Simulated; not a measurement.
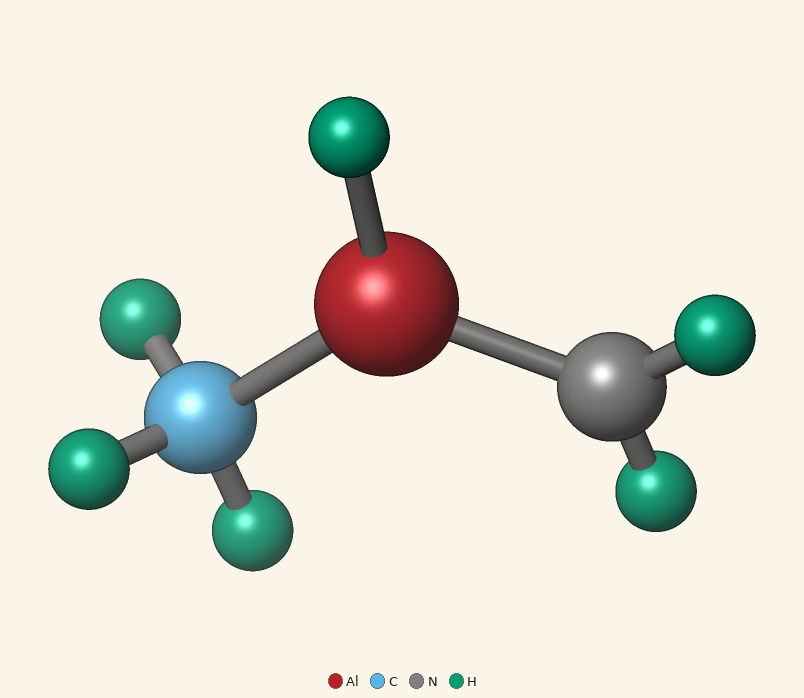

A ball-and-stick model of a molecule. Every bond is drawn as one stick, whatever its order.

The computed structure is the end point of a PBE0-D4/def2-TZVP optimisation.

What is the molecular formula?

Answer. CH₆AlN, 9 atoms: 1 carbon, 6 hydrogen, 1 aluminium and 1 nitrogen.

Count the bonded pairs by element.

Answer. 3 C–H, 2 N–H, 1 C–Al, 1 Al–H, 1 Al–N. Sticks follow a distance rule.

Cost: the PBE0-D4/def2-TZVP relaxation behind this (9 atoms in its input) took 84 s on 4 threads of Intel Xeon at 2.5 GHz. The host was shared, and the program was a development build.
